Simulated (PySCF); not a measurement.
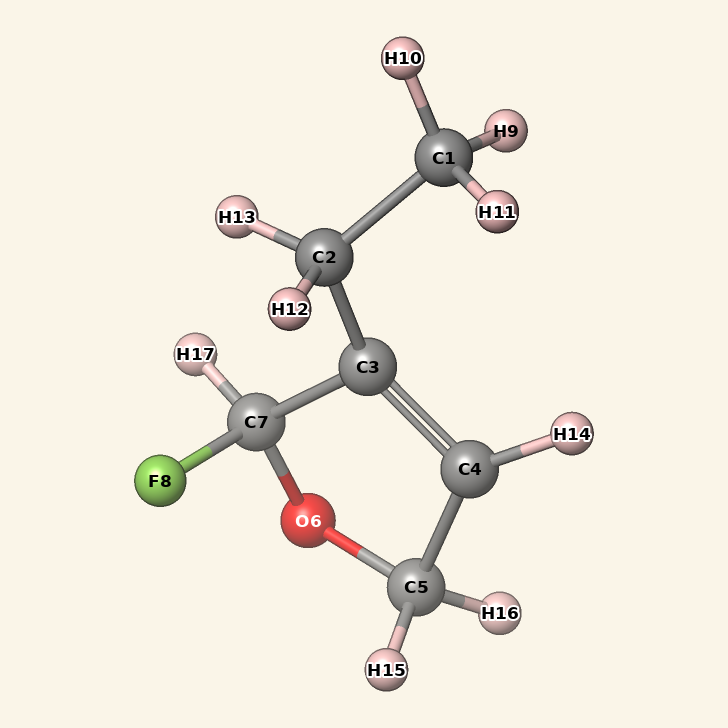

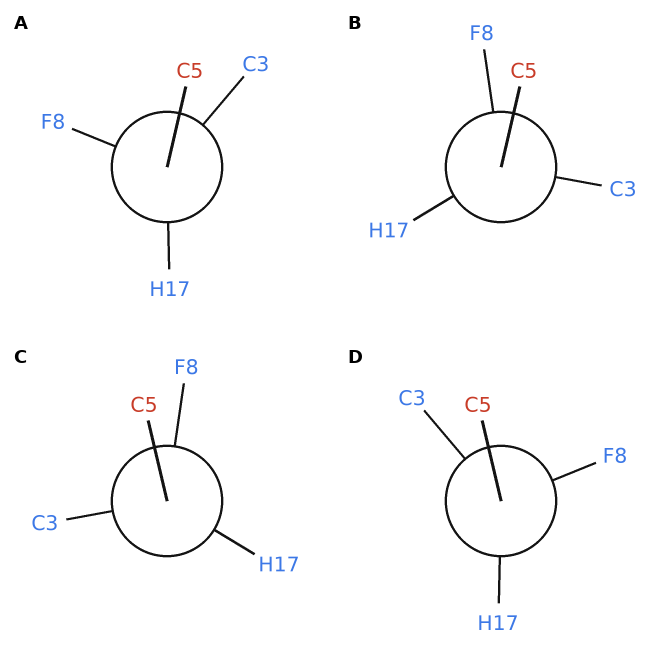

Atoms fade into the background with distance from the viewer. Bonds that would overlap in a projection are set slightly apart. Geometry: a frame of a GFN2-xTB molecular-dynamics simulation, not a minimum.

Which Newman projection shows the view along O6–C7, with O6 in front?

Answer. A. The torsion angle C5–O6–C7–F8 is −81°, about perpendicular.

Timing: the PBE0/pcSseg-1 NMR shielding run behind this (17 atoms in its input) took 61 s on one thread (processor not recorded).
